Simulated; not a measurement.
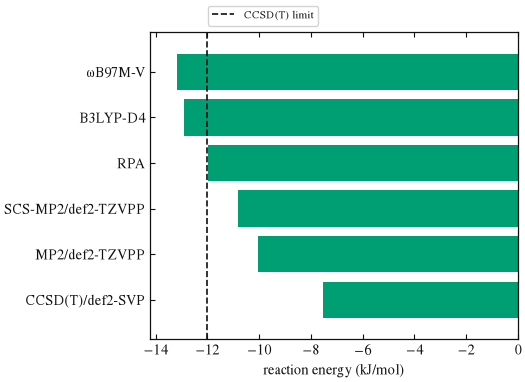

Electronic reaction energy of CH₆GeO (C[O][GeH3]) + CHF₃O (OC(F)(F)F) → CH₃F₃GeO (FC(F)(F)[O][GeH3]) + CH₄O (CO) (SMILES in brackets) at several levels (functionals in def2-TZVPP unless a basis is named), isolated molecules at PBE0-D4 triple-zeta geometries, minima by their frequencies, no zero-point or thermal terms. The line is frozen-core CCSD(T) at the basis limit (MP2 extrapolated from triple and quadruple zeta, plus CCSD(T) less MP2 in a smaller set). RPA holds a correlation term that converges slowly with the basis, so part of the distance to the limit is basis error. The distance of SCS-MP2/def2-TZVPP, MP2/def2-TZVPP and CCSD(T)/def2-SVP to the limit includes basis error.

Q: What do zero-point energy and temperature add?

A: Zero-point change −0.4 kJ/mol; at 298.15 K and 1 bar the CCSD(T) limit plus thermal terms gives an enthalpy of reaction of −11.3 and a free energy of −11.6 kJ/mol (harmonic PBE0-D4 modes, ideal gas).

Q: Which level comes closest to the line (CCSD(T) limit), and which misses most?

A: Closest RPA (−12.0 kJ/mol), against −12.0 kJ/mol; farthest CCSD(T)/def2-SVP (−7.5 kJ/mol).

Caveats: no scalar relativity up to krypton; outer-core shells are correlated without core-valence functions, which makes the correlated values less sure.
